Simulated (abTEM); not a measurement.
# TiAu seen along [110] in a scanning transmission electron microscope

TiAu in the cubic space group Pm3̄m, a = 3.269 Å. Multislice simulation (abTEM) with 200 keV electrons focused to a probe of 25 mrad half-angle, through 28 Å of crystal along [110], averaged over 2 snapshots of vibrating atoms. The potential is that of free atoms plus the change by bonding from a density by PBE in GPAW (a 450 eV cutoff and 7 × 7 × 7 k-points). The annular bright-field detector collects from 12 to 25 mrad. Columns that are equal by symmetry are averaged.

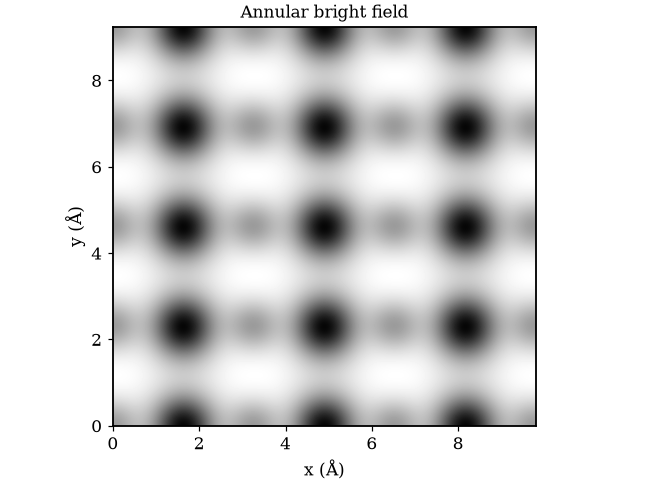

In the annular bright field atoms are dark: the Au column lies about 30 % under the open gap and Ti about 11 %.

The run says nothing on whether this crystal structure is the stable one.

Measured cost: 25 s on 1 thread of Arm Neoverse V1, shared host (abTEM, STEM image, TiAu).
